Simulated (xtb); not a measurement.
Run report: C2H10BNSi, frequency calculation (part 1 of 2)

C2H10BNSi, SMILES [SiH3]C1[BH2-][NH2+]C1, computed with GFN2-xTB (xtb 6.7.1 later snapshot).

The geometry was optimised with GFN2-xTB.

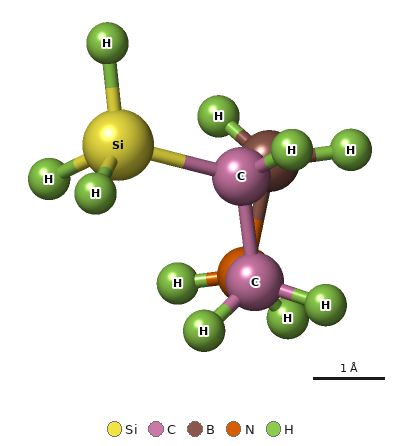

*The input geometry (ball-and-stick view, seen at a tilt).*

**The input (struc.tmol)**
```
$coord
     -2.558216741212      2.323342681182      1.452783650090  si
     -0.915288848462     -0.792513342146      0.896580559829  c
      2.165890700479     -0.926305951769      1.342858281420  b
      2.327915818404     -0.533620863072     -1.764626255176  n
     -0.346802538391     -1.303740950641     -1.890293042463  c
     -2.955002535600      2.790199520271      4.144471747484  h
     -5.007056134331      2.353124764907      0.127594307935  h
     -1.065824431550      4.402117007316      0.354777182637  h
     -2.018397576452     -2.313686180686      1.742875507481  h
      2.956533213761     -2.965944049861      1.833053238148  h
      3.195413493175      0.761295066567      2.397741198709  h
      3.562473895622     -1.551427353795     -2.825556296063  h
      2.532157417954      1.329138869756     -2.161714405743  h
     -0.446391105159     -3.314976465080     -2.337175476415  h
     -1.427423525497     -0.256983855688     -3.313332403351  h
$end
```

**File .CHRG**
```
0
```

**File .UHF**
```
0
```

**File xcontrol**
```
$symmetry
   desy=0.3
$end
```

Hardware: 1 thread of Arm Neoverse V1, 24 GiB of memory available, shared host.

Run as:
```bash
xtb struc.tmol --hess --input xcontrol --parallel 1 > struc.out
```

**Output**
```
* xtb version 6.7.1
   ID    Z sym.   atoms
    1   14 si     1
    2    6 c      2, 5
    3    5 b      3
    4    7 n      4
    5    1 h      6-15

           -------------------------------------------------
          |                Calculation Setup                |
           -------------------------------------------------

          program call               : xtb struc.tmol --hess --input xcontrol --parallel 1
          coordinate file            : struc.tmol
          omp threads                :                     1

           -------------------------------------------------
          |                 G F N 2 - x T B                 |
           -------------------------------------------------

      * Hamiltonian:
        H0-scaling (s, p, d)           1.850000    2.230000    2.230000
        zeta-weighting                 0.500000
      * Dispersion:
        s8                             2.700000
        a1                             0.520000
        a2                             5.000000
        s9                             5.000000
      * Repulsion:
        kExp                           1.500000    1.000000
        rExp                           1.000000
      * Coulomb:
        alpha                          2.000000
        third order                    shell-resolved
        anisotropic                    true
        a3                             3.000000
        a5                             4.000000
        cn-shift                       1.200000
        cn-exp                         4.000000
        max-rad                        5.000000

          ...................................................
          :                      SETUP                      :
          :.................................................:
          :  # basis functions                  36          :
          :  # atomic orbitals                  35          :
          :  # shells                           21          :
          :  # electrons                        30          :
          :  max. iterations                   250          :
          :  Hamiltonian                  GFN2-xTB          :
          :  restarted?                      false          :
          :  GBSA solvation                  false          :
          :  PC potential                    false          :
          :  electronic temp.          300.0000000     K    :
          :  accuracy                    1.0000000          :
          :  -> integral cutoff          0.2500000E+02      :
          :  -> integral neglect         0.1000000E-07      :
          :  -> SCF convergence          0.1000000E-05 Eh   :
          :  -> wf. convergence          0.1000000E-03 e    :
          :  Broyden damping             0.4000000          :
          :  net charge                          0          :
          :  unpaired electrons                  0          :
          ...................................................

 iter      E             dE          RMSdq      gap      omega  full diag
   1    -15.1701173 -0.151701E+02  0.683E+00    5.93       0.0  T
   2    -15.4005314 -0.230414E+00  0.436E+00    5.31       1.0  T
   3    -15.4114659 -0.109345E-01  0.262E+00    5.42       1.0  T
   4    -15.4177212 -0.625525E-02  0.108E+00    5.44       1.0  T
   5    -15.4239910 -0.626980E-02  0.414E-01    5.33       1.0  T
   6    -15.4251164 -0.112547E-02  0.247E-01    5.44       1.0  T
   7    -15.4251768 -0.603950E-04  0.931E-02    5.41       1.0  T
   8    -15.4251739  0.290299E-05  0.533E-02    5.41       1.0  T
   9    -15.4251787 -0.473862E-05  0.109E-02    5.40       2.4  T
  10    -15.4251797 -0.997851E-06  0.365E-03    5.40       7.1  T
  11    -15.4251796  0.339907E-07  0.166E-03    5.40      15.5  T
  12    -15.4251797 -0.430247E-07  0.513E-04    5.40      50.3  T
  13    -15.4251797 -0.657359E-09  0.384E-04    5.40      67.3  T

   *** convergence criteria satisfied after 13 iterations ***

         #    Occupation            Energy/Eh            Energy/eV
      -------------------------------------------------------------
         1        2.0000           -0.7006569             -19.0658
       ...           ...                  ...                  ...
         9        2.0000           -0.4502492             -12.2519
        10        2.0000           -0.4201125             -11.4318
        11        2.0000           -0.4123713             -11.2212
        12        2.0000           -0.4061581             -11.0521
        13        2.0000           -0.3963566             -10.7854
        14        2.0000           -0.3674654              -9.9992
        15        2.0000           -0.3554585              -9.6725 (HOMO)
        16                         -0.1570256              -4.2729 (LUMO)
        17                         -0.1525357              -4.1507
        18                         -0.1498410              -4.0774
        19                         -0.0686765              -1.8688
        20                         -0.0630043              -1.7144
       ...                                ...                  ...
        35                          0.7324654              19.9314
      -------------------------------------------------------------
                  HL-Gap            0.1984328 Eh            5.3996 eV
             Fermi-level           -0.2562421 Eh           -6.9727 eV

 SCC (total)                   0 d,  0 h,  0 min,  0.007 sec
 SCC setup                      ...        0 min,  0.000 sec (  1.092%)
 Dispersion                     ...        0 min,  0.000 sec (  0.803%)
 classical contributions        ...        0 min,  0.000 sec (  0.167%)
 integral evaluation            ...        0 min,  0.001 sec ( 11.684%)
 iterations                     ...        0 min,  0.004 sec ( 58.472%)
 molecular gradient             ...        0 min,  0.002 sec ( 26.525%)
 printout                       ...        0 min,  0.000 sec (  1.052%)

         :::::::::::::::::::::::::::::::::::::::::::::::::::::
         ::                     SUMMARY                     ::
         :::::::::::::::::::::::::::::::::::::::::::::::::::::
         :: total energy             -15.246504109492 Eh    ::
         :: gradient norm              0.000027785996 Eh/a0 ::
         :: HOMO-LUMO gap              5.399632684702 eV    ::
         ::.................................................::
         :: SCC energy               -15.425161292505 Eh    ::
         :: -> isotropic ES            0.046740664411 Eh    ::
         :: -> anisotropic ES          0.011735656015 Eh    ::
         :: -> anisotropic XC          0.008550285466 Eh    ::
         :: -> dispersion             -0.010248692352 Eh    ::
         :: repulsion energy           0.178657183013 Eh    ::
         :: add. restraining           0.000000000000 Eh    ::
         :: total charge               0.000000000000 e     ::
         :::::::::::::::::::::::::::::::::::::::::::::::::::::

           -------------------------------------------------
          |                Numerical Hessian                |
           -------------------------------------------------
step length          :   0.00500
SCC accuracy         :   0.30000
Hessian scale factor :   1.00000
frozen atoms in %    :   0.00000    0
RMS gradient         :   0.00003
estimated CPU  time      0.01 min

writing file <hessian>, containing the non-mass-weighted Hessian matrix in atomic units (Eₕ/Bohr²).

 projected vibrational frequencies (cm⁻¹)
eigval :       -0.00    -0.00    -0.00    -0.00     0.00     0.00
eigval :       96.71   103.77   219.95   280.67   510.75   534.64
eigval :      570.56   623.23   663.36   710.11   777.74   793.09
eigval :      813.08   823.59   886.28   916.39   956.73  1007.16
eigval :     1027.94  1048.34  1076.50  1081.06  1110.41  1230.31
eigval :     1236.78  1260.17  1290.87  1479.06  1501.01  2159.86
eigval :     2177.73  2279.62  2496.23  2500.06  2908.49  2966.94
eigval :     2981.53  3362.38  3408.06
           -------------------------------------------------
          |                Property Printout                |
           -------------------------------------------------

    * Orbital Energies and Occupations

         #    Occupation            Energy/Eh            Energy/eV
      -------------------------------------------------------------
         1        2.0000           -0.7006563             -19.0658
       ...           ...                  ...                  ...
         3        2.0000           -0.6154619             -16.7476
         4        2.0000           -0.5698713             -15.5070
         5        2.0000           -0.5555268             -15.1167
         6        2.0000           -0.5343278             -14.5398
         7        2.0000           -0.4895126             -13.3203
         8        2.0000           -0.4777884             -13.0013
         9        2.0000           -0.4502449             -12.2518
        10        2.0000           -0.4201109             -11.4318
        11        2.0000           -0.4123706             -11.2212
        12        2.0000           -0.4061569             -11.0521
        13        2.0000           -0.3963532             -10.7853
        14        2.0000           -0.3674614              -9.9991
        15        2.0000           -0.3554554              -9.6724 (HOMO)
        16                         -0.1570246              -4.2729 (LUMO)
        17                         -0.1525351              -4.1507
        18                         -0.1498404              -4.0774
        19                         -0.0686756              -1.8688
        20                         -0.0630021              -1.7144
        21                         -0.0283035              -0.7702
        22                          0.0305259               0.8307
        23                          0.0916851               2.4949
        24                          0.1041179               2.8332
        25                          0.1326349               3.6092
        26                          0.1707430               4.6462
       ...                                ...                  ...
        35                          0.7324659              19.9314
      -------------------------------------------------------------
                  HL-Gap            0.1984308 Eh            5.3996 eV
             Fermi-level           -0.2562400 Eh           -6.9726 eV

     #   Z          covCN         q      C6AA      α(0)
     1  14          3.645     0.443    98.989    19.078
     2   6          3.721    -0.210    24.781     7.110
     3   5          3.755     0.185    19.541     7.135
     4   7          3.487    -0.170    24.664     7.376
     5   6          3.942     0.007    20.393     6.417
     6   1          0.919    -0.110     5.925     3.807
     7   1          0.915    -0.127     6.615     4.023
     8   1          0.915    -0.123     6.452     3.973
     9   1          0.925     0.003     3.009     2.713
    10   1          0.933    -0.143     7.358     4.241
    11   1          0.933    -0.153     7.849     4.381
    12   1          0.860     0.170     1.271     1.766
    13   1          0.860     0.181     1.207     1.721
    14   1          0.924     0.038     2.472     2.459
    15   1          0.924     0.009     2.909     2.667

 Mol. C6AA /au·bohr⁶  :       2385.801193
 Mol. C8AA /au·bohr⁸  :      65056.181222
 Mol. α(0) /au        :         78.865454

Wiberg/Mayer (AO) data.
largest (>0.10) Wiberg bond orders for each atom

 ---------------------------------------------------------------------------
     #   Z sym  total        # sym  WBO       # sym  WBO       # sym  WBO
```
